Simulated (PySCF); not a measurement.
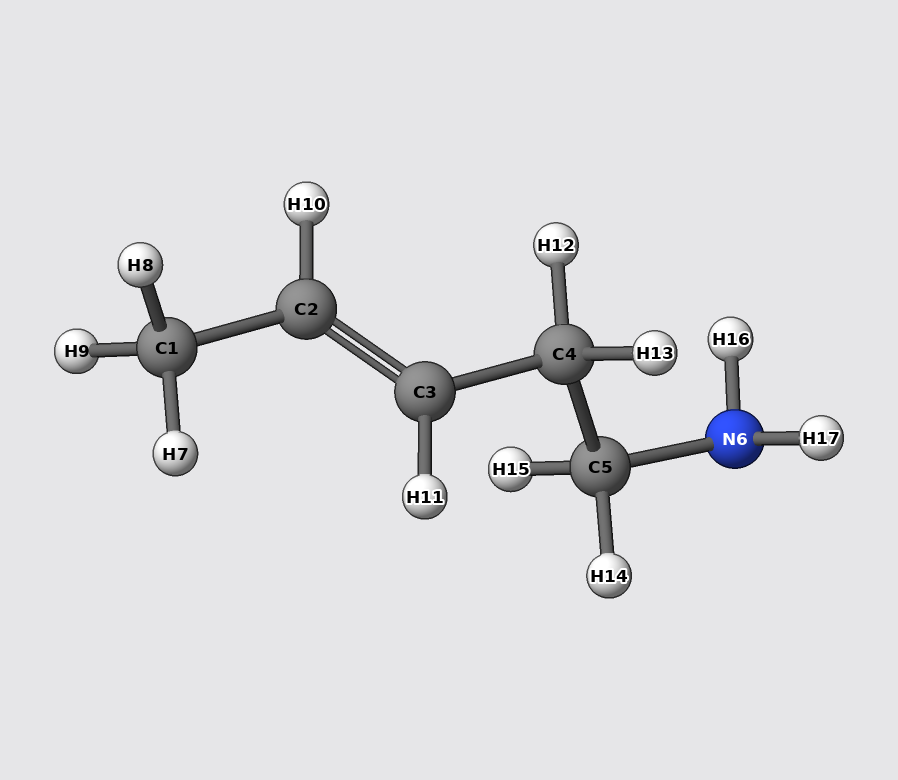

The questions are on isotropic NMR shieldings of the H atoms. Computed geometry: GFN2-xTB optimisation. No frequency run is at hand to confirm it as a minimum. Properties computed with GIAO PBE0/pcSseg-1 NMR shielding, non-relativistic, gas phase (PySCF 2.14.0).

List the isotropic NMR shieldings of the H atoms.

```tsv
atom	σ (ppm)
H7	30.05
H8	29.87
H9	29.86
H10	25.95
H11	26.06
H12	29.84
H13	29.62
H14	28.92
H15	29.13
H16	31.22
H17	31.22
```

Timing: the PBE0/pcSseg-1 NMR shielding run behind this (17 atoms in its input) took 54 s on one thread (processor not recorded).
